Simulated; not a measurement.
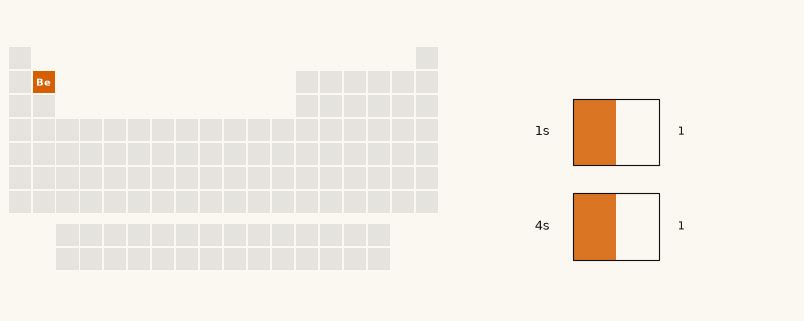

Figure 1. Left, the place of beryllium in the periodic table; right, the outer shells as the input fills them: a box for each of the 2l + 1 orbitals, shaded by the share of the shell that is filled, with the electron count at the right.

**Be²⁺: atomic calculation**

System: Be²⁺, configuration 1s1 4s1.
Method: scalar-relativistic Kohn-Sham, r2SCAN, spin-unpolarised, spherical densities, finite nucleus (a radial solver).

### Input file
```
Z 4
configuration 1s1 4s1
relativity scalar-relativistic
functional r2scan,r2scan
spin unpolarised
nucleus finite rms 2.519 fm
c 137.035999084
```

Energies in input and log are in hartree, lengths in bohr (the nuclear radius in fm).

### Output
```
1s      1   1.0000          -6.68977456
4s      1   1.0000          -0.25871772
Etot -8.059299461001258
Ekin 8.040186429573
Encl -16.515068489140795
Eh 1.4663042908161075
Exc -1.0507216922495695
err 0.0010583681024176528
it 170
```

### Outcome

```tsv
quantity	value
outcome	not converged
total energy	−8.059299 hartree
kinetic energy	8.040186 hartree
electron–nucleus energy	−16.515068 hartree
Hartree energy	1.466304 hartree
exchange–correlation energy	−1.050722 hartree
SCF iterations	170
hardware	1 CPU thread, shared host
wall time	0.67 s
```

### What went wrong

The run did not meet its convergence test in 170 iterations, so its last values are not results. This is an excited configuration.
